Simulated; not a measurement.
Input file:

```
crystal:
  periodic: [false, false, false]
  atoms:
    - {symbol: C, position_ang: [-0.045281, 1.052538, -2.640095]}
    - {symbol: C, position_ang: [1.220692, 0.879133, -1.832486]}
    - {symbol: N, position_ang: [1.045454, 0.931544, -0.396358]}
    - {symbol: C, position_ang: [2.300290, 0.705524, 0.299584]}
    - {symbol: Ti, position_ang: [-0.395407, 1.227734, 0.739838]}
    - {symbol: Cl, position_ang: [-2.043768, 2.404776, -0.196521]}
    - {symbol: Cl, position_ang: [0.258973, 2.271525, 2.617201]}
    - {symbol: N, position_ang: [-1.107888, -0.422856, 1.207412]}
    - {symbol: C, position_ang: [-2.198496, -0.203464, 2.141222]}
    - {symbol: C, position_ang: [-0.937863, -1.824551, 0.908815]}
    - {symbol: C, position_ang: [0.158018, -2.137611, -0.081689]}
    - {symbol: H, position_ang: [0.181542, 0.923095, -3.700179]}
    - {symbol: H, position_ang: [-0.802056, 0.313417, -2.364867]}
    - {symbol: H, position_ang: [-0.480728, 2.041611, -2.500896]}
    - {symbol: H, position_ang: [1.682651, -0.089496, -2.077707]}
    - {symbol: H, position_ang: [1.953284, 1.645192, -2.126320]}
    - {symbol: H, position_ang: [2.754010, -0.239907, -0.023816]}
    - {symbol: H, position_ang: [3.012407, 1.514658, 0.095992]}
    - {symbol: H, position_ang: [2.155659, 0.658371, 1.381149]}
    - {symbol: H, position_ang: [-2.329141, 0.860494, 2.364262]}
    - {symbol: H, position_ang: [-3.146783, -0.568513, 1.727686]}
    - {symbol: H, position_ang: [-2.005427, -0.711500, 3.094156]}
    - {symbol: H, position_ang: [-0.746529, -2.362311, 1.849909]}
    - {symbol: H, position_ang: [-1.894532, -2.216023, 0.530549]}
    - {symbol: H, position_ang: [1.132864, -1.819615, 0.289529]}
    - {symbol: H, position_ang: [-0.020565, -1.648517, -1.040395]}
    - {symbol: H, position_ang: [0.196818, -3.215547, -0.252274]}
basis:
  gaussian: {orbitals: def2-TZVPP}
hamiltonian: {xc: pbe0, dispersion: d4}
output: {orbitals: {seedname: orbitals}}
```

Run with:

```sh
dft run in.yaml --threads 11 --pin off --events-out ev --progress --plain --max-ram 110592MiB --backend cuda --devices 0, --max-vram 75GiB
```

Geometry: PBE0-D4/def2-TZVP.

Level of theory: RKS PBE0-D4/def2-TZVPP.

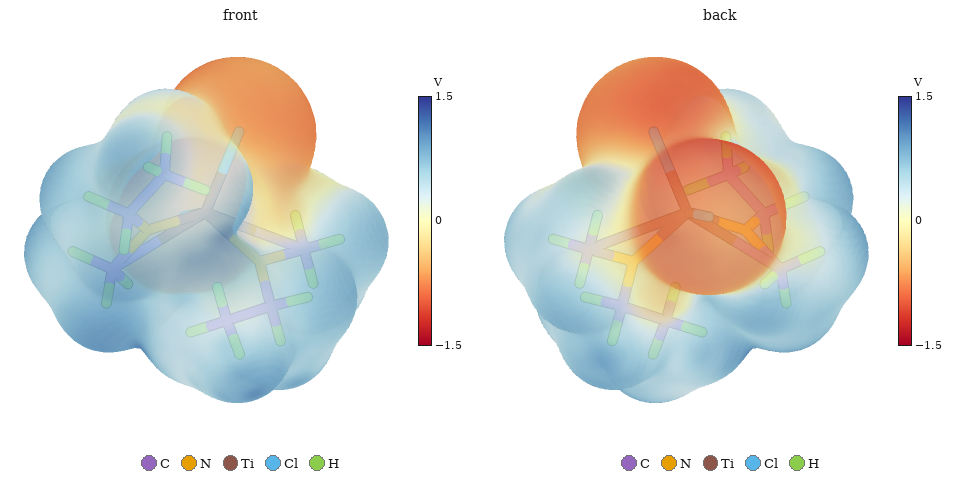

C$_{6}$H$_{16}$Cl$_{2}$N$_{2}$Ti. The molecular electrostatic potential painted on the density surface at 0.002 e/bohr³, seen from the front and from behind; red is negative and blue positive.

**Where is the surface potential most negative and most positive?**

The most negative region (about −1.0 V) lies over Cl6 and Cl7, the most positive (about +1.0 V) over H17, H25 and H27.

Time and hardware: the PBE0-D4/def2-TZVPP single point behind this (27 atoms in its input) needed 2.5 s (wall time) on one NVIDIA H100 GPU, with 11 threads of AMD EPYC 7R13. The host was shared, so the time is rough. The program was a development build.
